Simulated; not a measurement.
## BH2: single-point calculation

The run: single-point calculation of BH2, multiplicity 2. Method and program: BLYP/def2-TZVPP, UKS.

The geometry was optimised with r2SCAN/def2-SVP.

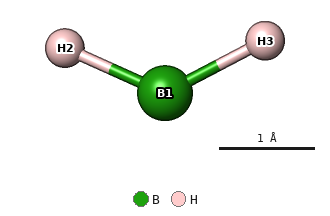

**Figure 1.** The structure (ball-and-stick view, seen at a tilt; atoms are numbered from 1 in the order of the input).

### Input
```yaml
crystal:
  periodic: [false, false, false]
  atoms:
    - {symbol: B, position_ang: [-0.049146, 0.001894, -0.044481]}
    - {symbol: H, position_ang: [-1.015090, -0.671904, 0.206096]}
    - {symbol: H, position_ang: [0.058636, 0.906511, -0.831815]}
basis:
  gaussian:
    orbitals: def2-TZVPP
magnetization:
  spin_polarized: true
  initial_magnetization: 1
hamiltonian:
  xc: {name: BLYP}
```

Hardware: 1 thread of Arm Neoverse V1, 112 GiB of memory available, shared host.

Launch command:
```bash
dft run in.yaml --threads 1 --pin off --max-ram 3480MiB --events-out events.jsonl --progress --plain --runs-dir runs
```

### Output
```
Functional definition: BLYP
  name "BLYP"
  parameter beta = 0.0042
  parameter a = 0.04918
  parameter b = 0.132
  parameter c = 0.2533
  parameter d = 0.349
  exchange = b88_x(beta = beta)
  correlation = lyp_c(a = a, b = b, c = c, d = d)
287 factors; their error is unknown
mean field evaluation 1: about -704.3129 eV, gradient 1.2e1 eV
mean field evaluation 2: about -704.8128 eV, gradient 8.2e0 eV
mean field evaluation 4: about -705.3419 eV, gradient 1.8e-1 eV
mean field evaluation 8: about -705.3348 eV, gradient 1.6e-3 eV
mean field evaluation 16: about -704.2500 eV, gradient 1.1e-1 eV
mean field evaluation 32: about -705.3348 eV, gradient 8.1e-6 eV
mean field -705.33479407 eV, -25.9205755891 hartree, gradient 8.1e-6 eV, S^2 0.751374; 4 other end points of the search recorded, 0 dependent functions left out
reference -705.33504158 eV, -25.9205846847 hartree; 4, 3 occupied and 55, 56 virtual orbitals, 287 factors
Total energy: -705.33504158 eV, -25.9205846847 hartree
```

### Key numbers

```json
{"quantity": "outcome", "value": "converged"}
{"quantity": "total energy", "value": "−25.920585 hartree"}
{"quantity": "basis functions", "value": "59"}
{"quantity": "⟨S²⟩", "value": "0.751"}
{"quantity": "SCF solution under orbital rotations", "value": "stable"}
{"quantity": "wall time", "value": "1.2 s"}
{"quantity": "peak memory", "value": "0.083 GiB"}
```
